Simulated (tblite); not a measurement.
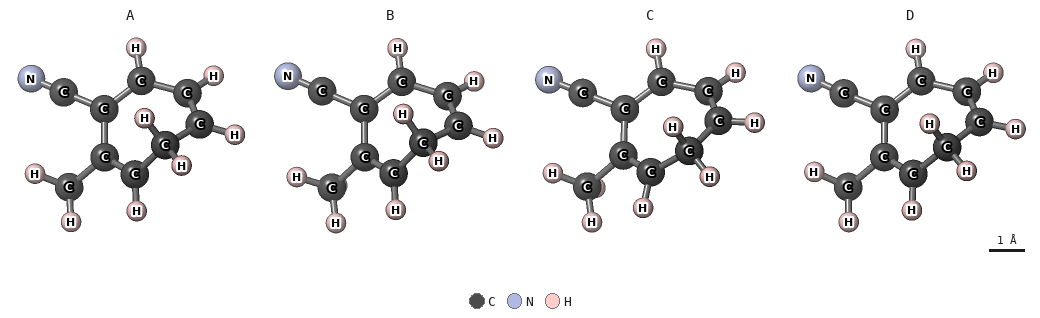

4 geometries from one relaxation of C$_{9}$H$_{9}$N, in shuffled order. Style: ball-and-stick. Shown at a tilt.

Method: GFN2-xTB geometry optimisation, gas phase (tblite 0.8.0). 

Question: Order the frames from highest to lowest energy.

Answer: C, D, A, B. They are steps 0, 17, 33, 78, at +10.5 kcal/mol, +2.26 kcal/mol, +0.73 kcal/mol relative to the last. Over 78 geometry steps the energy falls by 10.5 kcal/mol. The largest move after the best rigid fit is that of an H atom, 0.65 Å. By element the largest moves are H 0.65 Å, N 0.35 Å, C 0.30 Å. Among the contacts that change: C–C 1.483 → 1.430 Å, C–H 1.124 → 1.090 Å, C–C 1.337 → 1.363 Å, C–C 1.316 → 1.339 Å. Among the angles between lasting bonds that change: C–C–C 131.9° → 121.1°, C–C–C 131.4° → 122.3°, C–C–C 112.8° → 103.8°. Among other motions, torsion angles change about C–C by about 30°, C–C by about 30°. Cost: 0.49 s on 1 thread of Arm Neoverse V2, with other jobs on the host.
